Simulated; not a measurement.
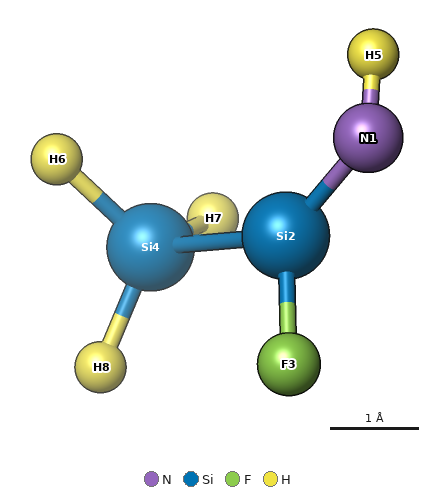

Figure 1. The input geometry (ball-and-stick view, seen at a tilt; atoms are numbered from 1 in the order of the input). Bond lengths as drawn: F–Si 1.62 Å, H–N 1.02 Å, H–Si 1.49 Å, N–Si 1.59 Å and Si–Si 2.36 Å.

**Molecular dynamics of Si2NH4F (part 1 of 3)**

System: Si2NH4F.
Method: RKS B3LYP/def2-SVP.

It belongs to a series of runs on one base structure; here: dynamics from the start. Figures and captions count atoms from 1; the log counts them from 0 in places.

## The input
```yaml
crystal:
  periodic: [false, false, false]
  atoms:
    - { symbol: "N", position_ang: [2.120434, 1.035955, -0.102206] }
    - { symbol: Si, position_ang: [1.027622, -0.07315, 0.234776] }
    - { symbol: F, position_ang: [1.540681, -1.410389, 0.996514] }
    - { symbol: Si, position_ang: [-1.294653, -0.335861, -0.084248] }
    - { symbol: H, position_ang: [1.910298, 1.910844, -0.576278] }
    - { symbol: H, position_ang: [-1.993427, 0.793846, 0.591931] }
    - { symbol: H, position_ang: [-1.577511, -0.28338, -1.546772] }
    - { symbol: H, position_ang: [-1.733435, -1.637874, 0.486292] }
basis:
  gaussian: { orbitals: def2-SVP }
hamiltonian:
  xc: b3lyp
md:
  timestep: 0.5
  n_steps: 400
  ensemble: nvt_langevin
  temperature: 700.0
  initial_velocities: maxwell_boltzmann
  seed: 904205
  friction: 0.001
scf:
  lower_state_search: "off"
```

Command:
```bash
dft run input.yaml --threads 2 --pin off --max-ram 3072MiB --backend cpu --events-out ev --progress --plain --runs-dir out
```

## What the program printed
```
Engine: dft, aarch64-unknown-linux-gnu
Functional definition: B3LYP
  parameter a0 = 0.2
  parameter ax = 0.72
  parameter ac = 0.81
  exchange = (1 - a0 - ax)*slater_x + ax*b88_x + a0*exact_x
  correlation = (1 - ac)*vwn_rpa_c + ac*lyp_c
these checks for a lower state are left out or cut short: stability, starts, cluster_reference, orbital_swaps, neighbouring_geometries, increment
858 factors; integrals over basis functions are off by at most 3.8e-4 eV
mean field evaluation 1: about -20009.3485 eV, gradient 7.2e1 eV
mean field evaluation 2: about -19930.7763 eV, gradient 1.5e2 eV
mean field evaluation 4: about -20019.7367 eV, gradient 2.0e1 eV
mean field evaluation 8: about -20020.3624 eV, gradient 4.4e-1 eV
mean field evaluation 16: about -20020.3629 eV, gradient 2.3e-5 eV
mean field -20020.36286972 eV, -735.7347651727 hartree, gradient 4.3e-6 eV, S^2 0.000000; 0 other end points of the search recorded, 0 dependent functions left out
the calculation of the forces begins
reference -20020.36311524 eV, -735.7347741957 hartree; 24, 24 occupied and 60, 60 virtual orbitals, 858 factors
md step     0: t =     0.00 fs  T =   612.5 K  F+E_penalty+E_count = -20020.36286972 eV  E_kin = 0.633374 eV  (15 SCF iters)
these checks for a lower state are left out or cut short: stability, starts, cluster_reference, orbital_swaps, neighbouring_geometries, increment
858 factors; integrals over basis functions are off by at most 3.8e-4 eV
mean field -20020.36160116 eV, -735.7347185543 hartree, gradient 2.1e-6 eV, S^2 0.000000; 0 other end points of the search recorded, 0 dependent functions left out
the calculation of the forces begins
reference -20020.36184657 eV, -735.7347275727 hartree; 24, 24 occupied and 60, 60 virtual orbitals, 858 factors
md step     1: t =     0.50 fs  T =   592.5 K  F+E_penalty+E_count = -20020.36160116 eV  E_kin = 0.612727 eV  (21 SCF iters)
[... from here on the SCF iterations and repeated set-up lines of each step are left out, up to the last step ...]
md step     2: t =     1.00 fs  T =   589.2 K  F+E_penalty+E_count = -20020.35765090 eV  E_kin = 0.609267 eV  (21 SCF iters)
md step     3: t =     1.50 fs  T =   582.8 K  F+E_penalty+E_count = -20020.35125625 eV  E_kin = 0.602663 eV  (21 SCF iters)
md step     4: t =     2.00 fs  T =   553.9 K  F+E_penalty+E_count = -20020.34274278 eV  E_kin = 0.572801 eV  (21 SCF iters)
md step     5: t =     2.50 fs  T =   543.0 K  F+E_penalty+E_count = -20020.33252913 eV  E_kin = 0.561460 eV  (21 SCF iters)
md step     6: t =     3.00 fs  T =   521.1 K  F+E_penalty+E_count = -20020.32089094 eV  E_kin = 0.538890 eV  (21 SCF iters)
md step     7: t =     3.50 fs  T =   515.7 K  F+E_penalty+E_count = -20020.30800376 eV  E_kin = 0.533262 eV  (21 SCF iters)
md step     8: t =     4.00 fs  T =   488.6 K  F+E_penalty+E_count = -20020.29405479 eV  E_kin = 0.505287 eV  (21 SCF iters)
md step     9: t =     4.50 fs  T =   474.0 K  F+E_penalty+E_count = -20020.27931026 eV  E_kin = 0.490183 eV  (21 SCF iters)
md step    10: t =     5.00 fs  T =   451.5 K  F+E_penalty+E_count = -20020.26409020 eV  E_kin = 0.466870 eV  (21 SCF iters)
md step    11: t =     5.50 fs  T =   430.3 K  F+E_penalty+E_count = -20020.24861064 eV  E_kin = 0.444949 eV  (21 SCF iters)
md step    12: t =     6.00 fs  T =   415.0 K  F+E_penalty+E_count = -20020.23322552 eV  E_kin = 0.429176 eV  (15 SCF iters)
md step    13: t =     6.50 fs  T =   396.9 K  F+E_penalty+E_count = -20020.21855148 eV  E_kin = 0.410468 eV  (15 SCF iters)
md step    14: t =     7.00 fs  T =   378.0 K  F+E_penalty+E_count = -20020.20461327 eV  E_kin = 0.390904 eV  (15 SCF iters)
md step    15: t =     7.50 fs  T =   369.3 K  F+E_penalty+E_count = -20020.19137395 eV  E_kin = 0.381878 eV  (15 SCF iters)
md step    16: t =     8.00 fs  T =   353.1 K  F+E_penalty+E_count = -20020.17925717 eV  E_kin = 0.365123 eV  (15 SCF iters)
md step    17: t =     8.50 fs  T =   350.8 K  F+E_penalty+E_count = -20020.16873715 eV  E_kin = 0.362737 eV  (15 SCF iters)
md step    18: t =     9.00 fs  T =   355.1 K  F+E_penalty+E_count = -20020.15962972 eV  E_kin = 0.367239 eV  (15 SCF iters)
md step    19: t =     9.50 fs  T =   337.7 K  F+E_penalty+E_count = -20020.15176237 eV  E_kin = 0.349243 eV  (15 SCF iters)
md step    20: t =    10.00 fs  T =   335.9 K  F+E_penalty+E_count = -20020.14534269 eV  E_kin = 0.347302 eV  (15 SCF iters)
md step    21: t =    10.50 fs  T =   336.5 K  F+E_penalty+E_count = -20020.14062996 eV  E_kin = 0.347924 eV  (15 SCF iters)
md step    22: t =    11.00 fs  T =   341.9 K  F+E_penalty+E_count = -20020.13793456 eV  E_kin = 0.353585 eV  (15 SCF iters)
md step    23: t =    11.50 fs  T =   323.9 K  F+E_penalty+E_count = -20020.13685046 eV  E_kin = 0.334909 eV  (15 SCF iters)
md step    24: t =    12.00 fs  T =   322.4 K  F+E_penalty+E_count = -20020.13695439 eV  E_kin = 0.333391 eV  (15 SCF iters)
md step    25: t =    12.50 fs  T =   321.0 K  F+E_penalty+E_count = -20020.13841153 eV  E_kin = 0.331918 eV  (15 SCF iters)
md step    26: t =    13.00 fs  T =   323.4 K  F+E_penalty+E_count = -20020.14063178 eV  E_kin = 0.334419 eV  (15 SCF iters)
md step    27: t =    13.50 fs  T =   315.4 K  F+E_penalty+E_count = -20020.14296104 eV  E_kin = 0.326184 eV  (15 SCF iters)
md step    28: t =    14.00 fs  T =   329.9 K  F+E_penalty+E_count = -20020.14514363 eV  E_kin = 0.341172 eV  (15 SCF iters)
md step    29: t =    14.50 fs  T =   336.5 K  F+E_penalty+E_count = -20020.14711813 eV  E_kin = 0.348008 eV  (15 SCF iters)
md step    30: t =    15.00 fs  T =   342.4 K  F+E_penalty+E_count = -20020.14897179 eV  E_kin = 0.354117 eV  (15 SCF iters)
md step    31: t =    15.50 fs  T =   350.1 K  F+E_penalty+E_count = -20020.15023234 eV  E_kin = 0.362054 eV  (15 SCF iters)
md step    32: t =    16.00 fs  T =   337.5 K  F+E_penalty+E_count = -20020.15062596 eV  E_kin = 0.349045 eV  (21 SCF iters)
md step    33: t =    16.50 fs  T =   338.7 K  F+E_penalty+E_count = -20020.15002990 eV  E_kin = 0.350234 eV  (21 SCF iters)
md step    34: t =    17.00 fs  T =   326.2 K  F+E_penalty+E_count = -20020.14839365 eV  E_kin = 0.337275 eV  (21 SCF iters)
md step    35: t =    17.50 fs  T =   325.4 K  F+E_penalty+E_count = -20020.14607395 eV  E_kin = 0.336462 eV  (21 SCF iters)
md step    36: t =    18.00 fs  T =   330.0 K  F+E_penalty+E_count = -20020.14321931 eV  E_kin = 0.341235 eV  (21 SCF iters)
md step    37: t =    18.50 fs  T =   324.7 K  F+E_penalty+E_count = -20020.14017375 eV  E_kin = 0.335799 eV  (21 SCF iters)
md step    38: t =    19.00 fs  T =   315.5 K  F+E_penalty+E_count = -20020.13713615 eV  E_kin = 0.326286 eV  (21 SCF iters)
md step    39: t =    19.50 fs  T =   315.3 K  F+E_penalty+E_count = -20020.13423176 eV  E_kin = 0.326094 eV  (21 SCF iters)
md step    40: t =    20.00 fs  T =   316.8 K  F+E_penalty+E_count = -20020.13139338 eV  E_kin = 0.327618 eV  (21 SCF iters)
md step    41: t =    20.50 fs  T =   316.2 K  F+E_penalty+E_count = -20020.12824257 eV  E_kin = 0.327022 eV  (21 SCF iters)
md step    42: t =    21.00 fs  T =   315.4 K  F+E_penalty+E_count = -20020.12448852 eV  E_kin = 0.326153 eV  (21 SCF iters)
md step    43: t =    21.50 fs  T =   312.7 K  F+E_penalty+E_count = -20020.12014473 eV  E_kin = 0.323353 eV  (21 SCF iters)
md step    44: t =    22.00 fs  T =   304.8 K  F+E_penalty+E_count = -20020.11539995 eV  E_kin = 0.315214 eV  (21 SCF iters)
md step    45: t =    22.50 fs  T =   297.3 K  F+E_penalty+E_count = -20020.11019517 eV  E_kin = 0.307388 eV  (21 SCF iters)
md step    46: t =    23.00 fs  T =   281.5 K  F+E_penalty+E_count = -20020.10456819 eV  E_kin = 0.291092 eV  (21 SCF iters)
md step    47: t =    23.50 fs  T =   275.7 K  F+E_penalty+E_count = -20020.09855311 eV  E_kin = 0.285136 eV  (21 SCF iters)
md step    48: t =    24.00 fs  T =   270.5 K  F+E_penalty+E_count = -20020.09235361 eV  E_kin = 0.279693 eV  (21 SCF iters)
md step    49: t =    24.50 fs  T =   255.6 K  F+E_penalty+E_count = -20020.08627016 eV  E_kin = 0.264261 eV  (21 SCF iters)
md step    50: t =    25.00 fs  T =   246.8 K  F+E_penalty+E_count = -20020.08033907 eV  E_kin = 0.255239 eV  (21 SCF iters)
md step    51: t =    25.50 fs  T =   238.7 K  F+E_penalty+E_count = -20020.07416176 eV  E_kin = 0.246809 eV  (21 SCF iters)
md step    52: t =    26.00 fs  T =   227.2 K  F+E_penalty+E_count = -20020.06777709 eV  E_kin = 0.234899 eV  (21 SCF iters)
md step    53: t =    26.50 fs  T =   218.8 K  F+E_penalty+E_count = -20020.06124880 eV  E_kin = 0.226252 eV  (21 SCF iters)
md step    54: t =    27.00 fs  T =   213.3 K  F+E_penalty+E_count = -20020.05427918 eV  E_kin = 0.220553 eV  (21 SCF iters)
md step    55: t =    27.50 fs  T =   206.0 K  F+E_penalty+E_count = -20020.04750950 eV  E_kin = 0.213032 eV  (21 SCF iters)
md step    56: t =    28.00 fs  T =   207.0 K  F+E_penalty+E_count = -20020.04162815 eV  E_kin = 0.214022 eV  (21 SCF iters)
md step    57: t =    28.50 fs  T =   206.0 K  F+E_penalty+E_count = -20020.03730714 eV  E_kin = 0.213056 eV  (21 SCF iters)
md step    58: t =    29.00 fs  T =   204.2 K  F+E_penalty+E_count = -20020.03457877 eV  E_kin = 0.211205 eV  (21 SCF iters)
md step    59: t =    29.50 fs  T =   202.8 K  F+E_penalty+E_count = -20020.03279643 eV  E_kin = 0.209709 eV  (21 SCF iters)
md step    60: t =    30.00 fs  T =   202.8 K  F+E_penalty+E_count = -20020.03159207 eV  E_kin = 0.209720 eV  (21 SCF iters)
md step    61: t =    30.50 fs  T =   216.1 K  F+E_penalty+E_count = -20020.03089900 eV  E_kin = 0.223503 eV  (21 SCF iters)
md step    62: t =    31.00 fs  T =   209.4 K  F+E_penalty+E_count = -20020.03056443 eV  E_kin = 0.216508 eV  (21 SCF iters)
md step    63: t =    31.50 fs  T =   210.8 K  F+E_penalty+E_count = -20020.03043841 eV  E_kin = 0.218010 eV  (21 SCF iters)
md step    64: t =    32.00 fs  T =   216.0 K  F+E_penalty+E_count = -20020.03075873 eV  E_kin = 0.223397 eV  (21 SCF iters)
md step    65: t =    32.50 fs  T =   221.4 K  F+E_penalty+E_count = -20020.03226589 eV  E_kin = 0.228951 eV  (21 SCF iters)
md step    66: t =    33.00 fs  T =   224.8 K  F+E_penalty+E_count = -20020.03524887 eV  E_kin = 0.232471 eV  (21 SCF iters)
md step    67: t =    33.50 fs  T =   232.6 K  F+E_penalty+E_count = -20020.03890910 eV  E_kin = 0.240534 eV  (21 SCF iters)
md step    68: t =    34.00 fs  T =   233.4 K  F+E_penalty+E_count = -20020.04289265 eV  E_kin = 0.241339 eV  (21 SCF iters)
md step    69: t =    34.50 fs  T =   238.1 K  F+E_penalty+E_count = -20020.04728188 eV  E_kin = 0.246178 eV  (21 SCF iters)
md step    70: t =    35.00 fs  T =   239.2 K  F+E_penalty+E_count = -20020.05138825 eV  E_kin = 0.247342 eV  (21 SCF iters)
md step    71: t =    35.50 fs  T =   245.4 K  F+E_penalty+E_count = -20020.05449971 eV  E_kin = 0.253768 eV  (21 SCF iters)
md step    72: t =    36.00 fs  T =   249.7 K  F+E_penalty+E_count = -20020.05579636 eV  E_kin = 0.258214 eV  (21 SCF iters)
md step    73: t =    36.50 fs  T =   253.5 K  F+E_penalty+E_count = -20020.05478459 eV  E_kin = 0.262136 eV  (21 SCF iters)
md step    74: t =    37.00 fs  T =   250.1 K  F+E_penalty+E_count = -20020.05155043 eV  E_kin = 0.258612 eV  (21 SCF iters)
md step    75: t =    37.50 fs  T =   245.3 K  F+E_penalty+E_count = -20020.04679445 eV  E_kin = 0.253689 eV  (21 SCF iters)
md step    76: t =    38.00 fs  T =   232.7 K  F+E_penalty+E_count = -20020.04117187 eV  E_kin = 0.240654 eV  (21 SCF iters)
md step    77: t =    38.50 fs  T =   233.3 K  F+E_penalty+E_count = -20020.03523717 eV  E_kin = 0.241300 eV  (15 SCF iters)
md step    78: t =    39.00 fs  T =   226.9 K  F+E_penalty+E_count = -20020.02876516 eV  E_kin = 0.234626 eV  (21 SCF iters)
md step    79: t =    39.50 fs  T =   225.9 K  F+E_penalty+E_count = -20020.02108892 eV  E_kin = 0.233629 eV  (21 SCF iters)
md step    80: t =    40.00 fs  T =   217.1 K  F+E_penalty+E_count = -20020.01184379 eV  E_kin = 0.224513 eV  (21 SCF iters)
md step    81: t =    40.50 fs  T =   212.8 K  F+E_penalty+E_count = -20020.00070180 eV  E_kin = 0.220068 eV  (21 SCF iters)
md step    82: t =    41.00 fs  T =   198.8 K  F+E_penalty+E_count = -20019.98800578 eV  E_kin = 0.205530 eV  (15 SCF iters)
md step    83: t =    41.50 fs  T =   191.5 K  F+E_penalty+E_count = -20019.97417370 eV  E_kin = 0.198031 eV  (15 SCF iters)
md step    84: t =    42.00 fs  T =   172.0 K  F+E_penalty+E_count = -20019.96018107 eV  E_kin = 0.177910 eV  (15 SCF iters)
md step    85: t =    42.50 fs  T =   156.4 K  F+E_penalty+E_count = -20019.94723597 eV  E_kin = 0.161687 eV  (16 SCF iters)
md step    86: t =    43.00 fs  T =   135.5 K  F+E_penalty+E_count = -20019.93664006 eV  E_kin = 0.140101 eV  (16 SCF iters)
md step    87: t =    43.50 fs  T =   127.6 K  F+E_penalty+E_count = -20019.92976313 eV  E_kin = 0.131989 eV  (15 SCF iters)
md step    88: t =    44.00 fs  T =   118.0 K  F+E_penalty+E_count = -20019.92580112 eV  E_kin = 0.122023 eV  (15 SCF iters)
md step    89: t =    44.50 fs  T =   118.8 K  F+E_penalty+E_count = -20019.92304842 eV  E_kin = 0.122831 eV  (15 SCF iters)
md step    90: t =    45.00 fs  T =   109.6 K  F+E_penalty+E_count = -20019.92056402 eV  E_kin = 0.113377 eV  (15 SCF iters)
md step    91: t =    45.50 fs  T =   105.2 K  F+E_penalty+E_count = -20019.91792527 eV  E_kin = 0.108828 eV  (15 SCF iters)
md step    92: t =    46.00 fs  T =   101.9 K  F+E_penalty+E_count = -20019.91479514 eV  E_kin = 0.105414 eV  (15 SCF iters)
md step    93: t =    46.50 fs  T =   103.2 K  F+E_penalty+E_count = -20019.91166949 eV  E_kin = 0.106717 eV  (15 SCF iters)
md step    94: t =    47.00 fs  T =   106.0 K  F+E_penalty+E_count = -20019.91029155 eV  E_kin = 0.109564 eV  (15 SCF iters)
md step    95: t =    47.50 fs  T =   107.7 K  F+E_penalty+E_count = -20019.91248032 eV  E_kin = 0.111354 eV  (15 SCF iters)
md step    96: t =    48.00 fs  T =   118.4 K  F+E_penalty+E_count = -20019.91849419 eV  E_kin = 0.122440 eV  (15 SCF iters)
md step    97: t =    48.50 fs  T =   125.3 K  F+E_penalty+E_count = -20019.92803220 eV  E_kin = 0.129561 eV  (15 SCF iters)
md step    98: t =    49.00 fs  T =   149.6 K  F+E_penalty+E_count = -20019.94050101 eV  E_kin = 0.154671 eV  (16 SCF iters)
md step    99: t =    49.50 fs  T =   165.3 K  F+E_penalty+E_count = -20019.95415800 eV  E_kin = 0.170882 eV  (16 SCF iters)
md step   100: t =    50.00 fs  T =   170.3 K  F+E_penalty+E_count = -20019.96705078 eV  E_kin = 0.176102 eV  (16 SCF iters)
md step   101: t =    50.50 fs  T =   193.0 K  F+E_penalty+E_count = -20019.97922681 eV  E_kin = 0.199537 eV  (16 SCF iters)
md step   102: t =    51.00 fs  T =   207.5 K  F+E_penalty+E_count = -20019.99131008 eV  E_kin = 0.214523 eV  (16 SCF iters)
md step   103: t =    51.50 fs  T =   227.9 K  F+E_penalty+E_count = -20020.00380848 eV  E_kin = 0.235693 eV  (16 SCF iters)
md step   104: t =    52.00 fs  T =   248.1 K  F+E_penalty+E_count = -20020.01721391 eV  E_kin = 0.256556 eV  (15 SCF iters)
md step   105: t =    52.50 fs  T =   263.0 K  F+E_penalty+E_count = -20020.03170495 eV  E_kin = 0.272011 eV  (16 SCF iters)
md step   106: t =    53.00 fs  T =   278.9 K  F+E_penalty+E_count = -20020.04647327 eV  E_kin = 0.288359 eV  (21 SCF iters)
md step   107: t =    53.50 fs  T =   294.1 K  F+E_penalty+E_count = -20020.06024597 eV  E_kin = 0.304167 eV  (21 SCF iters)
md step   108: t =    54.00 fs  T =   302.7 K  F+E_penalty+E_count = -20020.07124497 eV  E_kin = 0.313023 eV  (21 SCF iters)
md step   109: t =    54.50 fs  T =   300.4 K  F+E_penalty+E_count = -20020.07843653 eV  E_kin = 0.310682 eV  (21 SCF iters)
md step   110: t =    55.00 fs  T =   298.5 K  F+E_penalty+E_count = -20020.08171154 eV  E_kin = 0.308656 eV  (21 SCF iters)
md step   111: t =    55.50 fs  T =   301.6 K  F+E_penalty+E_count = -20020.08174844 eV  E_kin = 0.311865 eV  (21 SCF iters)
md step   112: t =    56.00 fs  T =   301.1 K  F+E_penalty+E_count = -20020.07949963 eV  E_kin = 0.311329 eV  (21 SCF iters)
md step   113: t =    56.50 fs  T =   301.1 K  F+E_penalty+E_count = -20020.07644979 eV  E_kin = 0.311340 eV  (21 SCF iters)
md step   114: t =    57.00 fs  T =   303.1 K  F+E_penalty+E_count = -20020.07385247 eV  E_kin = 0.313393 eV  (21 SCF iters)
md step   115: t =    57.50 fs  T =   285.3 K  F+E_penalty+E_count = -20020.07154830 eV  E_kin = 0.294973 eV  (21 SCF iters)
md step   116: t =    58.00 fs  T =   282.8 K  F+E_penalty+E_count = -20020.06908602 eV  E_kin = 0.292411 eV  (21 SCF iters)
md step   117: t =    58.50 fs  T =   285.4 K  F+E_penalty+E_count = -20020.06600318 eV  E_kin = 0.295120 eV  (21 SCF iters)
md step   118: t =    59.00 fs  T =   281.2 K  F+E_penalty+E_count = -20020.06180337 eV  E_kin = 0.290818 eV  (21 SCF iters)
md step   119: t =    59.50 fs  T =   274.1 K  F+E_penalty+E_count = -20020.05603760 eV  E_kin = 0.283410 eV  (21 SCF iters)
md step   120: t =    60.00 fs  T =   265.3 K  F+E_penalty+E_count = -20020.04883711 eV  E_kin = 0.274344 eV  (21 SCF iters)
md step   121: t =    60.50 fs  T =   261.2 K  F+E_penalty+E_count = -20020.04022641 eV  E_kin = 0.270084 eV  (21 SCF iters)
md step   122: t =    61.00 fs  T =   253.5 K  F+E_penalty+E_count = -20020.03131835 eV  E_kin = 0.262163 eV  (21 SCF iters)
md step   123: t =    61.50 fs  T =   234.5 K  F+E_penalty+E_count = -20020.02351241 eV  E_kin = 0.242484 eV  (21 SCF iters)
md step   124: t =    62.00 fs  T =   232.7 K  F+E_penalty+E_count = -20020.01795839 eV  E_kin = 0.240614 eV  (21 SCF iters)
md step   125: t =    62.50 fs  T =   228.1 K  F+E_penalty+E_count = -20020.01449101 eV  E_kin = 0.235837 eV  (21 SCF iters)
md step   126: t =    63.00 fs  T =   233.7 K  F+E_penalty+E_count = -20020.01253541 eV  E_kin = 0.241617 eV  (21 SCF iters)
md step   127: t =    63.50 fs  T =   226.1 K  F+E_penalty+E_count = -20020.01178780 eV  E_kin = 0.233783 eV  (21 SCF iters)
md step   128: t =    64.00 fs  T =   222.0 K  F+E_penalty+E_count = -20020.01167351 eV  E_kin = 0.229528 eV  (21 SCF iters)
md step   129: t =    64.50 fs  T =   215.7 K  F+E_penalty+E_count = -20020.01298406 eV  E_kin = 0.223042 eV  (21 SCF iters)
md step   130: t =    65.00 fs  T =   216.2 K  F+E_penalty+E_count = -20020.01629069 eV  E_kin = 0.223589 eV  (21 SCF iters)
md step   131: t =    65.50 fs  T =   235.7 K  F+E_penalty+E_count = -20020.02233831 eV  E_kin = 0.243729 eV  (21 SCF iters)
md step   132: t =    66.00 fs  T =   257.7 K  F+E_penalty+E_count = -20020.03208006 eV  E_kin = 0.266484 eV  (21 SCF iters)
md step   133: t =    66.50 fs  T =   271.3 K  F+E_penalty+E_count = -20020.04476439 eV  E_kin = 0.280538 eV  (21 SCF iters)
md step   134: t =    67.00 fs  T =   283.8 K  F+E_penalty+E_count = -20020.05923599 eV  E_kin = 0.293420 eV  (21 SCF iters)
md step   135: t =    67.50 fs  T =   288.7 K  F+E_penalty+E_count = -20020.07410922 eV  E_kin = 0.298538 eV  (21 SCF iters)
md step   136: t =    68.00 fs  T =   306.4 K  F+E_penalty+E_count = -20020.08834107 eV  E_kin = 0.316849 eV  (21 SCF iters)
md step   137: t =    68.50 fs  T =   321.1 K  F+E_penalty+E_count = -20020.10114870 eV  E_kin = 0.332094 eV  (21 SCF iters)
```

Time and hardware: the B3LYP/def2-SVP dynamics run behind this (8 atoms in its input) needed 12 min on 2 threads of Arm Neoverse N1, with a peak memory of 0.15 GiB. The host was shared, and the program was a development build.
